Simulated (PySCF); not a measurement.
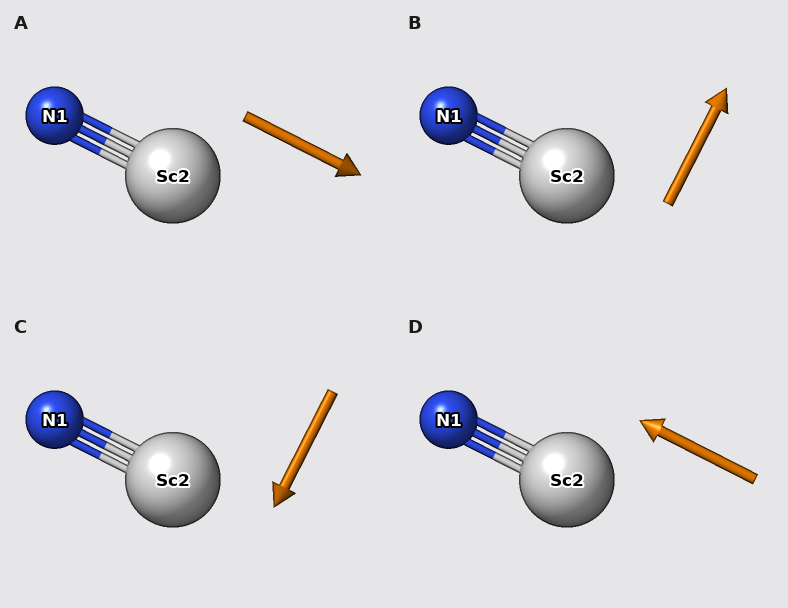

The same molecule four times, each with an arrow. Charge 0, singlet. The geometry was computed by an optimisation with GFN2-xTB. No frequency run is at hand to confirm it as a minimum. Method: CAM-B3LYP/def2-SVPD, gas phase (PySCF 2.14.0).

### Which arrow points along the dipole moment, from the negative to the positive end?

A. The dipole moment is 7.52 D; it points from the side of N1 to the side of Sc2 (the outermost atoms at the two ends).

The geometry is semi-empirical. Around Sc such bond lengths and angles can be off by a tenth of an ångström or more and by several degrees, and values that hang on the shape move with them.

Run time: the TDDFT CAM-B3LYP/def2-SVPD run behind this (2 atoms in its input) took 1.8 s on one thread (processor not recorded).
